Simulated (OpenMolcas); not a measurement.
# A workflow on C8H18S (sec-butyl sulfide)

Aim: a single-point energy (HF/STO-3G), then a single-point energy (CASSCF(8,8)/STO-3G), then the energy (CASPT2(8,8)/STO-3G) of C8H18S (sec-butyl sulfide). 

The calculation is run with OpenMolcas 26.06.

## (1) Starting point

The species is C8H18S (27 atoms), meant as a singlet with charge 0. As SMILES, `CCC(C)SC(C)CC`. The coordinates come from a GFN2-xTB relaxation. This is one conformer, not always the lowest.

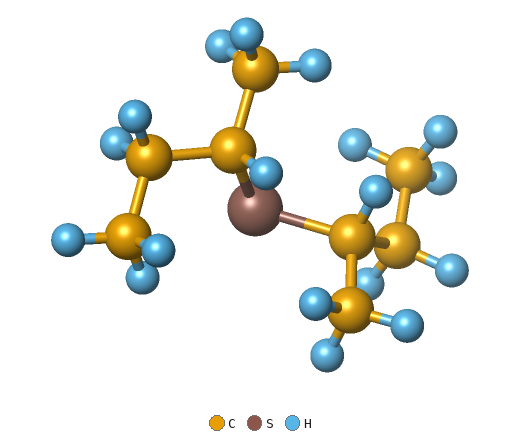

Viewed from a chosen angle; carbon amber, sulfur brown, hydrogen blue.

## (2) The energy at HF/STO-3G (run 1)

Input file step1.input:

```
>>> EXPORT MOLCAS_PRINT=2

&GATEWAY
 COORD
 27
 angstrom
 C        2.165560       1.007350      -2.192200
 C        1.974700       1.666910      -0.832650
 C        0.658980       1.267710      -0.172780
 C        0.377740       2.080530       1.081280
 S        0.717000      -0.523240       0.258200
 C       -1.053810      -0.977060       0.032950
 C       -1.285350      -1.412210      -1.405710
 C       -1.421420      -2.072170       1.029270
 C       -1.388090      -1.580510       2.470180
 H        1.374220       1.306120      -2.877480
 H        2.145800      -0.074670      -2.089350
 H        3.120430       1.296400      -2.623590
 H        2.798430       1.389270      -0.171840
 H        1.987060       2.754140      -0.947760
 H       -0.159490       1.378580      -0.889530
 H       -0.536270       1.741260       1.564590
 H        1.198290       1.971200       1.786800
 H        0.266590       3.135070       0.833430
 H       -1.627480      -0.072780       0.254150
 H       -2.341870      -1.614360      -1.575770
 H       -0.717670      -2.315560      -1.617190
 H       -0.966090      -0.637360      -2.099940
 H       -2.424580      -2.434610       0.788550
 H       -0.725440      -2.905220       0.909660
 H       -0.395680      -1.211840       2.717170
 H       -2.104840      -0.774190       2.616470
 H       -1.636730      -2.388750       3.153100
 BASIS = STO-3G
 GROUP = NoSym

&SEWARD

&SCF
 PRORBITALS = 1 1
```

Started as:

```sh
export MOLCAS_MEM=1860
pymolcas step1.input > step1.log
```

The program printed:

```text
--- Start Module: gateway ---
[...]
--- Stop Module: gateway /rc=_RC_ALL_IS_WELL_ ---
--- Start Module: seward ---
[...]
      Basis functions           67
--- Stop Module: seward /rc=_RC_ALL_IS_WELL_ ---
[...]
--- Start Module: scf ---
[...]
       Convergence after   8 Iterations
[...]
::    Total SCF energy                               -702.9521368170
[...]
      Total spin, S                                     0.0000000000
[...]
      Total electronic charge=   82.000000
      Total            charge=   -0.000000
[...]
      Dipole Moment (debye):
      Origin of the operator (angstrom)=    0.1541   -0.1123    0.0555
                   X= -7.2671E-01               Y=  5.3147E-01               Z= -2.6040E-01           Total=  9.3722E-01
      Quadrupole Moment (debye*angstrom):
[...]
--- Stop Module: scf /rc=_RC_ALL_IS_WELL_ ---
[...]
```

Wall time 3 s (1 thread of Arm Neoverse V2, shared host); peak memory 0.41 GiB.

## (3) The energy at CASSCF(8,8)/STO-3G (run 2)

Input file step2.inp:

```
&GATEWAY
 Coord
 27
 angstrom
 C        2.165560       1.007350      -2.192200
 C        1.974700       1.666910      -0.832650
 C        0.658980       1.267710      -0.172780
 C        0.377740       2.080530       1.081280
 S        0.717000      -0.523240       0.258200
 C       -1.053810      -0.977060       0.032950
 C       -1.285350      -1.412210      -1.405710
 C       -1.421420      -2.072170       1.029270
 C       -1.388090      -1.580510       2.470180
 H        1.374220       1.306120      -2.877480
 H        2.145800      -0.074670      -2.089350
 H        3.120430       1.296400      -2.623590
 H        2.798430       1.389270      -0.171840
 H        1.987060       2.754140      -0.947760
 H       -0.159490       1.378580      -0.889530
 H       -0.536270       1.741260       1.564590
 H        1.198290       1.971200       1.786800
 H        0.266590       3.135070       0.833430
 H       -1.627480      -0.072780       0.254150
 H       -2.341870      -1.614360      -1.575770
 H       -0.717670      -2.315560      -1.617190
 H       -0.966090      -0.637360      -2.099940
 H       -2.424580      -2.434610       0.788550
 H       -0.725440      -2.905220       0.909660
 H       -0.395680      -1.211840       2.717170
 H       -2.104840      -0.774190       2.616470
 H       -1.636730      -2.388750       3.153100
 Basis
 STO-3G
 Group
 NoSym

&SEWARD

&RASSCF
 FileOrb
 $CurrDir/step1.ScfOrb
 Spin
 1
 Nactel
 8 0 0
 Inactive
 37
 Ras2
 8
 OrbListing
 Nothing
 OrbAppear
 Compact
```

Started as:

```sh
export MOLCAS_MEM=1860
pymolcas step2.inp > step2.log
```

The program printed:

```text
--- Start Module: gateway ---
[...]
--- Stop Module: gateway /rc=_RC_ALL_IS_WELL_ ---
--- Start Module: seward ---
[...]
      Basis functions           67
--- Stop Module: seward /rc=_RC_ALL_IS_WELL_ ---
[...]
--- Start Module: rasscf ---
[...]
      Number of active orbitals                  8
[...]
      Spin quantum number                      0.0
[...]
      Active orbitals                            8
[...]
      Number of CSFs                          1764
[...]
      Number of root(s) required                 1
[...]
 ###    WARNING: Large orbital rotation.                                     ###
 ###############################################################################
      Molecular orbital  41 of symmetry 1 MO space 2  weight is    0.393089
[...]
      Convergence after 16 iterations
[...]
      printout of CI-coefficients larger than  0.05 for root  1
      energy=    -703.027562
      conf/sym  11111111     Coeff  Weight
             1  22220000  -0.97309 0.94691
            56  u22d00ud   0.08178 0.00669
            60  22020200   0.07647 0.00585
            69  2ud2ud00  -0.11441 0.01309
            88  20222000   0.07843 0.00615
            90  20220200   0.05405 0.00292
      Natural orbitals and occupation numbers for root  1
      sym 1:   1.981366   1.962360   1.966188   1.981738   0.035096   0.035880   0.018767   0.018605
      ************************************************************************************************************************
      *                                                    Final results                                                     *
[...]
::    RASSCF root number  1 Total energy:   -703.02756158
[...]
      Total electronic charge=   82.000000
      Total            charge=   -0.000000
[...]
      Dipole Moment (debye):
      Origin of the operator (angstrom)=    0.1541   -0.1123    0.0555
                   X= -6.7301E-01               Y=  4.9175E-01               Z= -2.4105E-01           Total=  8.6767E-01
      Quadrupole Moment (debye*angstrom):
[...]
--- Stop Module: rasscf /rc=_RC_ALL_IS_WELL_ ---
[...]
```

Wall time 5.1 s (1 thread of Arm Neoverse V2, shared host); peak memory 0.41 GiB.

## (4) The energy at CASPT2(8,8)/STO-3G (ipea shift 0.25 Eh, pt2 variant SS) (run 3)

Input file step3.input:

```
* C8H18S CASPT2
>>> EXPORT MOLCAS_PRINT=2
&GATEWAY
COORD
27
angstrom
C        2.165560       1.007350      -2.192200
C        1.974700       1.666910      -0.832650
C        0.658980       1.267710      -0.172780
C        0.377740       2.080530       1.081280
S        0.717000      -0.523240       0.258200
C       -1.053810      -0.977060       0.032950
C       -1.285350      -1.412210      -1.405710
C       -1.421420      -2.072170       1.029270
C       -1.388090      -1.580510       2.470180
H        1.374220       1.306120      -2.877480
H        2.145800      -0.074670      -2.089350
H        3.120430       1.296400      -2.623590
H        2.798430       1.389270      -0.171840
H        1.987060       2.754140      -0.947760
H       -0.159490       1.378580      -0.889530
H       -0.536270       1.741260       1.564590
H        1.198290       1.971200       1.786800
H        0.266590       3.135070       0.833430
H       -1.627480      -0.072780       0.254150
H       -2.341870      -1.614360      -1.575770
H       -0.717670      -2.315560      -1.617190
H       -0.966090      -0.637360      -2.099940
H       -2.424580      -2.434610       0.788550
H       -0.725440      -2.905220       0.909660
H       -0.395680      -1.211840       2.717170
H       -2.104840      -0.774190       2.616470
H       -1.636730      -2.388750       3.153100
BASIS
STO-3G
GROUP
NoSym
&SEWARD
&RASSCF
FILEORB
$CurrDir/step2.RasOrb
SPIN
1
NACTEL
8 0 0
INACTIVE
37
RAS2
8
ORBLISTING
Nothing
ORBAPPEAR
Compact
&CASPT2
IMAGINARY
0.2
```

Started as:

```sh
export MOLCAS_MEM=1860
pymolcas step3.input > step3.log
```

The program printed:

```text
--- Start Module: gateway ---
[...]
--- Stop Module: gateway /rc=_RC_ALL_IS_WELL_ ---
[...]
      Basis functions           67
[...]
--- Start Module: rasscf ---
[...]
      Number of active orbitals                  8
[...]
      Spin quantum number                      0.0
[...]
      Active orbitals                            8
[...]
      Number of CSFs                          1764
[...]
      Number of root(s) required                 1
[...]
      Convergence after  5 iterations
[...]
      printout of CI-coefficients larger than  0.05 for root  1
      energy=    -703.027562
      conf/sym  11111111     Coeff  Weight
             1  22220000  -0.97309 0.94691
            56  u22d00ud   0.08184 0.00670
            60  22020200   0.07647 0.00585
            69  2ud2ud00  -0.11441 0.01309
            88  20222000   0.07843 0.00615
            90  20220200   0.05404 0.00292
      Natural orbitals and occupation numbers for root  1
      sym 1:   1.981366   1.962363   1.966193   1.981738   0.035091   0.035876   0.018767   0.018606
      ************************************************************************************************************************
      *                                                    Final results                                                     *
[...]
::    RASSCF root number  1 Total energy:   -703.02756158
[...]
      Total electronic charge=   82.000000
      Total            charge=   -0.000000
[...]
      Dipole Moment (debye):
      Origin of the operator (angstrom)=    0.1541   -0.1123    0.0555
                   X= -6.7307E-01               Y=  4.9177E-01               Z= -2.4108E-01           Total=  8.6774E-01
      Quadrupole Moment (debye*angstrom):
[...]
--- Stop Module: rasscf /rc=_RC_ALL_IS_WELL_ ---
[...]
--- Start Module: caspt2 ---
[...]
      E2 (Variational):          -0.3781372521
      Total energy:            -703.4056988326
[...]
      Reference weight:           0.87313
[...]
::    CASPT2 Root  1     Total energy:   -703.40569883
[...]
--- Stop Module: caspt2 /rc=_RC_ALL_IS_WELL_ ---
[...]
```

Run time: 5.7 s. Hardware: 1 thread of Arm Neoverse V2, shared host; peak memory 0.41 GiB.

## (5) Results

| quantity | value |
| --- | --- |
| run 1, HF/STO-3G: total energy | -702.95214 Eh |
| run 1, HF/STO-3G: dipole moment | 0.94 D |
| run 1, HF/STO-3G: HOMO energy | -6.34 eV |
| run 1, HF/STO-3G: LUMO energy | 12.18 eV |
| run 1, HF/STO-3G: HOMO–LUMO gap | 18.52 eV |
| run 2, CASSCF(8,8)/STO-3G: total energy | -703.02756 Eh |
| run 2, CASSCF(8,8)/STO-3G: dipole moment (CASSCF density) | 0.87 D |
| run 3, CASPT2(8,8)/STO-3G: total energy | -703.40570 Eh |
| run 3, CASPT2(8,8)/STO-3G: dipole moment (CASSCF density) | 0.87 D |

Mulliken charges (run 3, CASPT2(8,8)/STO-3G) of the CASSCF density run from -0.18 on C4 to +0.10 on S5; they depend strongly on the basis.
